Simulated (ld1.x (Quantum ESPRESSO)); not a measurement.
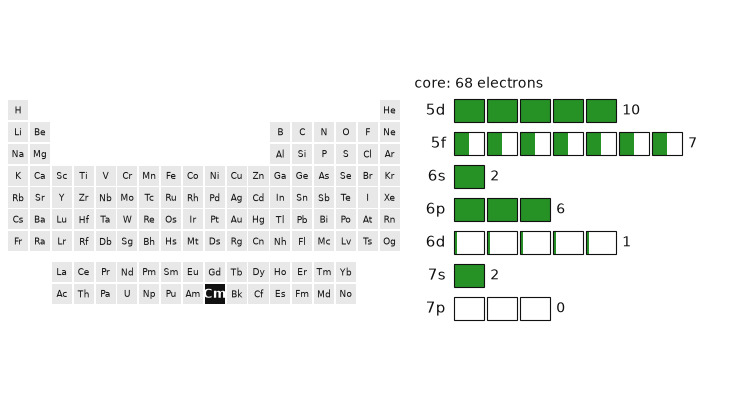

Left, the place of curium in the periodic table; right, the valence shells of the reference configuration: a box for each of the 2l + 1 orbitals, shaded by the share of the shell that is filled, with the electron count at the right.

# Cm: pseudopotential generation (part 1 of 2)

Curium (Cm, Z = 96), core [Xe] 4f14, reference valence 5d10 5f7 6s2 6p6 6d1 7s2 7p0, valence charge 28. Computed at this level: ultrasoft potential, LDA (PZ), fully relativistic, made with ld1.x (Quantum ESPRESSO) 7.5.

### The input
```
 &input
   title='Cm', zed=96., rel=2, dft='PZ', iswitch=3,
   config='[Rn] 5f7 6d1 7s2 7p0', rel_dist='average',
   nld=7, rlderiv=3.55, eminld=-11.0, emaxld=5.0, deld=0.04
 /
 &inputp
   pseudotype=3, tm=.true., lloc=-1, rcloc=1.10,
   nlcc=.true., new_core_ps=.true.,
   which_augfun='PSQ', rmatch_augfun_nc=.true.,
   file_pseudopw='Cm.UPF', file_wfcaegen='ae.wfc', file_wfcncgen='nc.wfc', file_beta='beta', file_chi='chi', file_wfcusgen='us.wfc'
 /
8
6S  1  0   2.00   0.00  1.85  2.35  0.0
7S  2  0   2.00   0.00  1.85  2.35  0.0
6P  2  1   6.00   0.00  3.00  3.25  0.0
7P  3  1   0.00   0.00  3.00  3.25  0.0
5D  3  2  10.00   0.00  1.35  1.45  0.0
6D  4  2   1.00   0.00  1.35  1.45  0.0
5F  4  3   7.00   0.00  1.45  1.75  0.0
5F  4  3   0.00   1.15  1.45  1.75  0.0
 &test
   configts(1)='5d10 5f7 6s2 6p6 6d1 7s2 7p0'
 /
```

### Input of the test run
```
 &input
   title='Cm', zed=96., rel=2, dft='PZ', iswitch=2,
   config='[Rn] 5f7 6d1 7s2 7p0', rel_dist='average'
 /
 &test
   file_pseudo='Cm.UPF', nconf=8,
   configts(1)='5d10 5f7 6s2 6p6 6d1 7s2 7p0',
   configts(2)='5d10 5f7 6s2 6p6 6d1 7s1 7p0',
   configts(3)='5d10 5f7 6s2 6p6 6d1 7s0 7p0',
   configts(4)='5d10 5f7 6s2 6p6 6d0 7s0 7p0',
   configts(5)='5d10 5f6 6s2 6p6 6d2 7s1 7p0',
   configts(6)='5d10 5f7 6s2 6p6 6d1 7s1 7p1',
   configts(7)='5d10 5f6 6s2 6p6 6d2 7s2 7p0',
   configts(8)='5d10 5f7 6s2 6p6 6d0 7s2 7p0'
 /
```

Command:
```bash
ld1.x < Cm.in > Cm.out
```

### Output
```
     Program LD1 v.7.5
 classical turning point too close to mesh           7           0          -1
 classical turning point too close to mesh           7           1           1
 classical turning point too close to mesh           7           1          -2
 classical turning point too close to mesh           5           3           3
 classical turning point too close to mesh           5           3          -4
 classical turning point too close to mesh           6           2           2
 classical turning point too close to mesh           6           2          -3
 classical turning point too close to mesh           7           1          -2
 state nlj           6           2   1.5000000000000000       not converged
 state nlj           6           2   2.5000000000000000       not converged
 state nlj           7           1  0.50000000000000000       not converged
 state nlj           7           1   1.5000000000000000       not converged
 state nlj           5           3   2.5000000000000000       not converged
 state nlj           5           3   3.5000000000000000       not converged
 state nlj           6           2   1.5000000000000000       not converged
 state nlj           6           2   2.5000000000000000       not converged
 state nlj           7           1  0.50000000000000000       not converged
 state nlj           7           1   1.5000000000000000       not converged
     --------------------------- All-electron run ----------------------------

     Cm
     dirac relativistic calculation

     atomic number is 96.00
     dft =PZ   lsd =0 sic =0 latt =0  beta=0.20 tr2=1.0E-14
     Exchange-correlation= PZ
                           (   1   1   0   0   0   0   0)
     mesh =1295 r(mesh) = 100.54967 a.u. xmin = -7.00 dx = 0.01250
     1 Ry =  13.60569312 eV, c = 137.03599908

     n l j   nl                  e(Ry)          e(Ha)          e(eV)
     Spin orbit split results
     1 0 0.5 1S 1( 2.00)     -9448.1857     -4724.0928   -128549.1150
     2 0 0.5 2S 1( 2.00)     -1793.8313      -896.9156    -24406.3179
     2 1 0.5 2P 1( 2.00)     -1731.8285      -865.9143    -23562.7275
     2 1 1.5 2P 1( 4.00)     -1383.4684      -691.7342    -18823.0461
     3 0 0.5 3S 1( 2.00)      -459.1216      -229.5608     -6246.6676
     3 1 0.5 3P 1( 2.00)      -430.9970      -215.4985     -5864.0132
     3 1 1.5 3P 1( 4.00)      -349.8299      -174.9149     -4759.6781
     4 0 0.5 4S 1( 2.00)      -120.0018       -60.0009     -1632.7076
     4 1 0.5 4P 1( 2.00)      -107.1973       -53.5986     -1458.4935
     4 1 1.5 4P 1( 4.00)       -85.5610       -42.7805     -1164.1172
     3 2 1.5 3D 1( 4.00)      -306.1421      -153.0711     -4165.2761
     3 2 2.5 3D 1( 6.00)      -290.0920      -145.0460     -3946.9028
     5 0 0.5 5S 1( 2.00)       -27.3799       -13.6899      -372.5222
     5 1 0.5 5P 1( 2.00)       -22.2416       -11.1208      -302.6119
     5 1 1.5 5P 1( 4.00)       -16.8160        -8.4080      -228.7928
     4 2 1.5 4D 1( 4.00)       -65.4396       -32.7198      -890.3514
     4 2 2.5 4D 1( 6.00)       -61.5240       -30.7620      -837.0766
     6 0 0.5 6S 1( 2.00)        -4.1111        -2.0555       -55.9343
     5 2 1.5 5D 1( 4.00)        -9.3337        -4.6668      -126.9914
     5 2 2.5 5D 1( 6.00)        -8.5247        -4.2624      -115.9848
     4 3 2.5 4F 1( 6.00)       -35.0027       -17.5014      -476.2362
     4 3 3.5 4F 1( 8.00)       -33.9452       -16.9726      -461.8480
     6 1 0.5 6P 1( 2.00)        -2.5904        -1.2952       -35.2443
     6 1 1.5 6P 1( 4.00)        -1.7112        -0.8556       -23.2826
     5 3 2.5 5F 1( 3.00)        -0.5542        -0.2771        -7.5405
     5 3 3.5 5F 1( 4.00)        -0.4514        -0.2257        -6.1421
     6 2 1.5 6D 1( 0.40)        -0.1881        -0.0940        -2.5589
     6 2 2.5 6D 1( 0.60)        -0.1454        -0.0727        -1.9780
     7 0 0.5 7S 1( 2.00)        -0.3466        -0.1733        -4.7154
     7 1 0.5 7P 1( 0.00)        -0.1275        -0.0637        -1.7341
     7 1 1.5 7P 1( 0.00)        -0.0761        -0.0381        -1.0355
     Averaged results
     1 0     1S 1( 2.00)     -9448.1857     -4724.0928   -128549.1150
     2 0     2S 1( 2.00)     -1793.8313      -896.9156    -24406.3179
     2 1     2P 1( 6.00)     -1499.5884      -749.7942    -20402.9399
     3 0     3S 1( 2.00)      -459.1216      -229.5608     -6246.6676
     3 1     3P 1( 6.00)      -376.8856      -188.4428     -5127.7898
     4 0     4S 1( 2.00)      -120.0018       -60.0009     -1632.7076
     4 1     4P 1( 6.00)       -92.7731       -46.3866     -1262.2427
     3 2     3D 1(10.00)      -296.5121      -148.2560     -4034.2521
     5 0     5S 1( 2.00)       -27.3799       -13.6899      -372.5222
     5 1     5P 1( 6.00)       -18.6245        -9.3122      -253.3992
     4 2     4D 1(10.00)       -63.0902       -31.5451      -858.3865
     6 0     6S 1( 2.00)        -4.1111        -2.0555       -55.9343
     5 2     5D 1(10.00)        -8.8483        -4.4242      -120.3874
     4 3     4F 1(14.00)       -34.3984       -17.1992      -468.0144
     6 1     6P 1( 6.00)        -2.0043        -1.0021       -27.2698
     5 3     5F 1( 7.00)        -0.4955        -0.2477        -6.7414
     6 2     6D 1( 1.00)        -0.1625        -0.0812        -2.2103
     7 0     7S 1( 2.00)        -0.3466        -0.1733        -4.7154
     7 1     7P 1( 0.00)        -0.0932        -0.0466        -1.2684

     final scf error:  6.0E-15 reached in  40 iterations

     Etot =  -62701.835570 Ry,  -31350.917785 Ha, -853101.933016 eV

     Ekin =   78939.419605 Ry,   39469.709803 Ha, 1074025.518459 eV
     Encl = -163852.487098 Ry,  -81926.243549 Ha,-2229326.656889 eV
     Eh   =   23217.126027 Ry,   11608.563014 Ha,  315885.091926 eV
     Exc  =   -1005.894105 Ry,    -502.947053 Ha,  -13685.886512 eV

     normalization and overlap integrals

     s(1S/1S) =  1.000000  <r> =   0.0128  <r2> =    0.0002  r(max) =   0.0075
     s(2S/2S) =  1.000000  <r> =   0.0528  <r2> =    0.0034  r(max) =   0.0450
     s(2P/2P) =  1.000000  <r> =   0.0425  <r2> =    0.0023  r(max) =   0.0325
     s(2P/2P) =  1.000000  <r> =   0.0533  <r2> =    0.0035  r(max) =   0.0417
     s(3S/3S) =  1.000000  <r> =   0.1379  <r2> =    0.0219  r(max) =   0.1285
     s(3P/3P) =  1.000000  <r> =   0.1292  <r2> =    0.0196  r(max) =   0.1192
     s(3P/3P) =  1.000000  <r> =   0.1486  <r2> =    0.0257  r(max) =   0.1368
     s(4S/4S) =  1.000000  <r> =   0.2986  <r2> =    0.1008  r(max) =   0.2860
     s(4P/4P) =  1.000000  <r> =   0.2962  <r2> =    0.1000  r(max) =   0.2824
     s(4P/4P) =  1.000000  <r> =   0.3340  <r2> =    0.1267  r(max) =   0.3161
     s(3D/3D) =  1.000000  <r> =   0.1278  <r2> =    0.0192  r(max) =   0.1052
     s(3D/3D) =  1.000000  <r> =   0.1334  <r2> =    0.0208  r(max) =   0.1106
     s(5S/5S) =  1.000000  <r> =   0.6131  <r2> =    0.4205  r(max) =   0.5831
     s(5P/5P) =  1.000000  <r> =   0.6345  <r2> =    0.4524  r(max) =   0.5979
     s(5P/5P) =  1.000000  <r> =   0.7147  <r2> =    0.5736  r(max) =   0.6691
     s(4D/4D) =  1.000000  <r> =   0.3289  <r2> =    0.1246  r(max) =   0.3044
     s(4D/4D) =  1.000000  <r> =   0.3399  <r2> =    0.1329  r(max) =   0.3121
     s(6S/6S) =  1.000000  <r> =   1.3457  <r2> =    2.0243  r(max) =   1.2345
     s(5D/5D) =  1.000000  <r> =   0.7893  <r2> =    0.7077  r(max) =   0.7212
     s(5D/5D) =  1.000000  <r> =   0.8172  <r2> =    0.7585  r(max) =   0.7395
     s(4F/4F) =  1.000000  <r> =   0.3251  <r2> =    0.1233  r(max) =   0.2653
     s(4F/4F) =  1.000000  <r> =   0.3304  <r2> =    0.1272  r(max) =   0.2686
     s(6P/6P) =  1.000000  <r> =   1.5007  <r2> =    2.5355  r(max) =   1.3306
     s(6P/6P) =  1.000000  <r> =   1.7603  <r2> =    3.4996  r(max) =   1.5460
     s(5F/5F) =  1.000000  <r> =   1.2156  <r2> =    1.8259  r(max) =   0.9145
     s(5F/5F) =  1.000000  <r> =   1.2577  <r2> =    1.9706  r(max) =   0.9260
     s(6D/6D) =  1.000000  <r> =   3.0165  <r2> =   11.0413  r(max) =   2.1938
     s(6D/6D) =  1.000000  <r> =   3.2861  <r2> =   13.1932  r(max) =   2.3353
     s(7S/7S) =  1.000000  <r> =   3.7949  <r2> =   16.3216  r(max) =   3.2322
     s(7P/7P) =  1.000000  <r> =   5.0714  <r2> =   29.5921  r(max) =   4.1502
     s(7P/7P) =  1.000000  <r> =   6.1093  <r2> =   43.0384  r(max) =   5.0061

     ------------------------ End of All-electron run ------------------------

     --------------------- Generating US pseudopotential ---------------------

      Generating local potential from pseudized AE potential:
      Matching radius rcloc =   1.1000

      Local pseudo, rcloc= 1.089 Estimated cut-off energy=    21.09 Ry

      Computing core charge for nlcc:

       r > 0.58 : true rho core
      Core charge pseudized with two Bessel functions
      Integrated core pseudo-charge :  28.67

     Fully relativistic calculation: |psi|^2

     Wfc 6S LC norm =  0.99964584 SC norm =  0.00035415 missing  0.00000000

     Wfc 7S LC norm =  0.99995927 SC norm =  0.00003916 missing  0.00000157

     Wfc 6P LC norm =  0.99971677 SC norm =  0.00028322 missing  0.00000001

     Wfc 6P LC norm =  0.99979459 SC norm =  0.00020531 missing  0.00000010

     Wfc 7P LC norm =  0.99997887 SC norm =  0.00002096 missing  0.00000016

     Wfc 7P LC norm =  0.99998551 SC norm =  0.00001248 missing  0.00000201

     Wfc 5D LC norm =  0.99910291 SC norm =  0.00089709 missing  0.00000000

     Wfc 5D LC norm =  0.99915551 SC norm =  0.00084449 missing  0.00000000

     Wfc 6D LC norm =  0.99993050 SC norm =  0.00006947 missing  0.00000002

     Wfc 6D LC norm =  0.99994177 SC norm =  0.00005550 missing  0.00000273

     Wfc 5F LC norm =  0.99957926 SC norm =  0.00042074 missing  0.00000000

     Wfc 5F LC norm =  0.99960084 SC norm =  0.00039905 missing  0.00000011
      Wfc-us  6S rcutus= 2.365  Estimated cut-off energy=    10.23 Ry
      Wfc-us  7S rcutus= 2.365  Estimated cut-off energy=    20.69 Ry
      Wfc-us  6P rcutus= 3.273  Estimated cut-off energy=     8.53 Ry
      Wfc-us  6P rcutus= 3.273  Estimated cut-off energy=     8.25 Ry
      Wfc-us  7P rcutus= 3.273  Estimated cut-off energy=     6.60 Ry
      Wfc-us  7P rcutus= 3.273  Estimated cut-off energy=    15.42 Ry
      Wfc-us  5D rcutus= 1.434  Estimated cut-off energy=    61.23 Ry
      Wfc-us  5D rcutus= 1.434  Estimated cut-off energy=    60.87 Ry
      Wfc-us  6D rcutus= 1.434  Estimated cut-off energy=    49.51 Ry
      Wfc-us  6D rcutus= 1.434  Estimated cut-off energy=    48.77 Ry
      Wfc-us  5F rcutus= 1.752  Estimated cut-off energy=    52.13 Ry
      Wfc-us  5F rcutus= 1.752  Estimated cut-off energy=    51.99 Ry
      Wfc-us  5F rcutus= 1.752  Estimated cut-off energy=    83.37 Ry
      Wfc-us  5F rcutus= 1.752  Estimated cut-off energy=    81.23 Ry

     Q pseudized with Bessel functions
     Expected ecutrho=     278.0953 due to l1=  3   l2=  3

     ------------------- End of pseudopotential generation -------------------

 classical turning point too close to mesh           7           0          -1
 classical turning point too close to mesh           7           1           1
 classical turning point too close to mesh           7           1          -2
 classical turning point too close to mesh           5           3           3
 classical turning point too close to mesh           5           3          -4
 classical turning point too close to mesh           6           2           2
 classical turning point too close to mesh           6           2          -3
 classical turning point too close to mesh           7           1          -2
 state nlj           6           2   1.5000000000000000       not converged
 state nlj           6           2   2.5000000000000000       not converged
 state nlj           7           1  0.50000000000000000       not converged
 state nlj           7           1   1.5000000000000000       not converged
 state nlj           5           3   2.5000000000000000       not converged
 state nlj           5           3   3.5000000000000000       not converged
 state nlj           6           2   1.5000000000000000       not converged
 state nlj           6           2   2.5000000000000000       not converged
 state nlj           7           1  0.50000000000000000       not converged
 state nlj           7           1   1.5000000000000000       not converged
     --------------------------- All-electron run ----------------------------

     Cm
     dirac relativistic calculation

     atomic number is 96.00
     dft =PZ   lsd =0 sic =0 latt =0  beta=0.20 tr2=1.0E-14
     Exchange-correlation= PZ
                           (   1   1   0   0   0   0   0)
     mesh =1295 r(mesh) = 100.54967 a.u. xmin = -7.00 dx = 0.01250
     1 Ry =  13.60569312 eV, c = 137.03599908

     n l j   nl                  e(Ry)          e(Ha)          e(eV)
     Spin orbit split results
     1 0 0.5 1S 1( 2.00)     -9448.1857     -4724.0928   -128549.1150
     2 0 0.5 2S 1( 2.00)     -1793.8313      -896.9156    -24406.3179
     2 1 0.5 2P 1( 2.00)     -1731.8285      -865.9143    -23562.7275
     2 1 1.5 2P 1( 4.00)     -1383.4684      -691.7342    -18823.0461
     3 0 0.5 3S 1( 2.00)      -459.1216      -229.5608     -6246.6676
     3 1 0.5 3P 1( 2.00)      -430.9970      -215.4985     -5864.0132
     3 1 1.5 3P 1( 4.00)      -349.8299      -174.9149     -4759.6781
     4 0 0.5 4S 1( 2.00)      -120.0018       -60.0009     -1632.7076
     4 1 0.5 4P 1( 2.00)      -107.1973       -53.5986     -1458.4935
     4 1 1.5 4P 1( 4.00)       -85.5610       -42.7805     -1164.1172
     3 2 1.5 3D 1( 4.00)      -306.1421      -153.0711     -4165.2761
     3 2 2.5 3D 1( 6.00)      -290.0920      -145.0460     -3946.9028
     5 0 0.5 5S 1( 2.00)       -27.3799       -13.6899      -372.5222
     5 1 0.5 5P 1( 2.00)       -22.2416       -11.1208      -302.6119
     5 1 1.5 5P 1( 4.00)       -16.8160        -8.4080      -228.7928
     4 2 1.5 4D 1( 4.00)       -65.4396       -32.7198      -890.3514
     4 2 2.5 4D 1( 6.00)       -61.5240       -30.7620      -837.0766
     6 0 0.5 6S 1( 2.00)        -4.1111        -2.0555       -55.9343
     5 2 1.5 5D 1( 4.00)        -9.3337        -4.6668      -126.9914
     5 2 2.5 5D 1( 6.00)        -8.5247        -4.2624      -115.9848
     4 3 2.5 4F 1( 6.00)       -35.0027       -17.5014      -476.2362
     4 3 3.5 4F 1( 8.00)       -33.9452       -16.9726      -461.8480
     6 1 0.5 6P 1( 2.00)        -2.5904        -1.2952       -35.2443
     6 1 1.5 6P 1( 4.00)        -1.7112        -0.8556       -23.2826
     5 3 2.5 5F 1( 3.00)        -0.5542        -0.2771        -7.5405
     5 3 3.5 5F 1( 4.00)        -0.4514        -0.2257        -6.1421
     6 2 1.5 6D 1( 0.40)        -0.1881        -0.0940        -2.5589
     6 2 2.5 6D 1( 0.60)        -0.1454        -0.0727        -1.9780
     7 0 0.5 7S 1( 2.00)        -0.3466        -0.1733        -4.7154
     7 1 0.5 7P 1( 0.00)        -0.1275        -0.0637        -1.7341
     7 1 1.5 7P 1( 0.00)        -0.0761        -0.0381        -1.0355
     Averaged results
     1 0     1S 1( 2.00)     -9448.1857     -4724.0928   -128549.1150
     2 0     2S 1( 2.00)     -1793.8313      -896.9156    -24406.3179
     2 1     2P 1( 6.00)     -1499.5884      -749.7942    -20402.9399
     3 0     3S 1( 2.00)      -459.1216      -229.5608     -6246.6676
     3 1     3P 1( 6.00)      -376.8856      -188.4428     -5127.7898
     4 0     4S 1( 2.00)      -120.0018       -60.0009     -1632.7076
     4 1     4P 1( 6.00)       -92.7731       -46.3866     -1262.2427
     3 2     3D 1(10.00)      -296.5121      -148.2560     -4034.2521
     5 0     5S 1( 2.00)       -27.3799       -13.6899      -372.5222
     5 1     5P 1( 6.00)       -18.6245        -9.3122      -253.3992
     4 2     4D 1(10.00)       -63.0902       -31.5451      -858.3865
     6 0     6S 1( 2.00)        -4.1111        -2.0555       -55.9343
     5 2     5D 1(10.00)        -8.8483        -4.4242      -120.3874
     4 3     4F 1(14.00)       -34.3984       -17.1992      -468.0144
     6 1     6P 1( 6.00)        -2.0043        -1.0021       -27.2698
     5 3     5F 1( 7.00)        -0.4955        -0.2477        -6.7414
     6 2     6D 1( 1.00)        -0.1625        -0.0812        -2.2103
     7 0     7S 1( 2.00)        -0.3466        -0.1733        -4.7154
     7 1     7P 1( 0.00)        -0.0932        -0.0466        -1.2684

     final scf error:  6.0E-15 reached in  40 iterations

     Etot =  -62701.835570 Ry,  -31350.917785 Ha, -853101.933016 eV

     Ekin =   78939.419605 Ry,   39469.709803 Ha, 1074025.518459 eV
     Encl = -163852.487098 Ry,  -81926.243549 Ha,-2229326.656889 eV
     Eh   =   23217.126027 Ry,   11608.563014 Ha,  315885.091926 eV
     Exc  =   -1005.894105 Ry,    -502.947053 Ha,  -13685.886512 eV

     normalization and overlap integrals
```

(Continued in part 2.) Outcome of the run: generated, but the overlap operator is not positive, so unusable; the Bessel test doesn't meet the 6d5/2 level; ld1.x warns of wrong node counts.

Time and hardware: the calculation behind this took 4.8 s (wall time) on one thread (processor not recorded).
